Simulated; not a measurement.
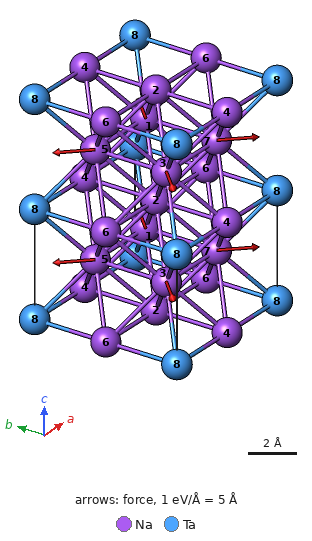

Starting geometry of crystalline Na7Ta (a generated structure, set up in P4/mmm) with the computed forces as red arrows. The picture is a ball-and-stick view of the cell of the calculation, repeated 1 × 1 × 2 with one cell outlined, seen from a free direction.

Computed with DFT PBE, scalar-relativistic, plane waves, PAW. (plane-wave cutoff 420 eV; k-point mesh 6 × 6 × 8; occupations gaussian; smearing width 0.1 eV; no spin polarisation; cell and atoms relaxed; force threshold 0.01 eV/Å; at most 80 steps)

What follows when this structure is relaxed?

Answer. It isn't relaxed: the largest force vector, on Na atoms, is 0.37 eV/Å. The atoms end up moving mostly along the starting forces (cosine between the two patterns 1.00). The largest moves relative to the cell, 0.23 Å, are those of Na1, Na3, Na5 and Na7. Na3 goes along [−1 −1 0]. Ta stays in place. The volume changes by −11.9 %, with a = b 7.296 → 8.867 Å (+21.5 %), c 5.159 → 3.076 Å (−40.4 %). Some distances before and after: Na1–Na1 5.159 → 3.076 Å, Ta8–Ta8 5.159 → 3.076 Å, Na1–Na5 3.648 → 4.752 Å, Na2–Na4 3.648 → 4.434 Å. The space group stays P4/mmm (No. 123). The energy falls by 181 meV per atom in 15 accepted moves (18 points after the start). Largest force component: 0.26 eV/Å at the start, under 0.0001 eV/Å at the end. Pressure: −1.38 GPa at the start and 0.02 GPa at the end. The line search rejected the trial step at point 12 of the run, counted from 0. At 2 points the geometry stayed and the basis and grid were re-selected for the new cell (energy shift of 9.3 meV per atom at most each time).

The PBE cell relaxation behind this (8 atoms in its input) took 9.6 min of wall time on one thread of Arm Neoverse V2, with a peak memory of 0.73 GiB. Launch command: `dft run input.yaml --threads 1 --pin off --max-ram 2560MiB --backend cpu --events-out ev --progress --plain --runs-dir out`. The host was shared with other jobs. The program was a development build.
